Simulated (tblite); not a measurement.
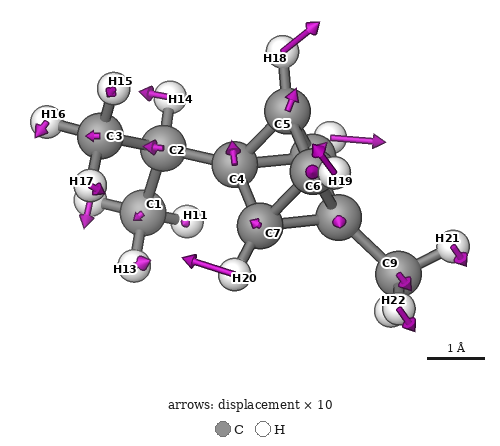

This is a relaxation of C10H14. The starting structure is drawn; purple arrows show the displacements, magnified 10 times. The two geometries are superimposed by the best rigid fit.

Style: ball-and-stick. Shown from a free direction.

The calculation used GFN2-xTB geometry optimisation, gas phase in tblite. 

Q: Atoms of which element are displaced furthest, and by how much?

A: Hydrogen: up to 0.10 Å, against 0.05 Å for carbon.

Q: What happened in the run?

A: The largest moves after the best rigid fit, 0.10 Å, are those of H atoms. Largest moves by element: H 0.10 Å, C 0.05 Å. Among the contacts that change: C–C 1.488 → 1.539 Å, C–C 1.502 → 1.546 Å, C–C 1.465 → 1.491 Å, C–H 1.105 → 1.087 Å. Bond angles that change, for instance: C–C–H 135.5° → 131.8°, C–C–H 127.4° → 130.7°, C–C–H 135.0° → 131.6°. After 47 geometry steps the energy has fallen by 21.7 kJ/mol.
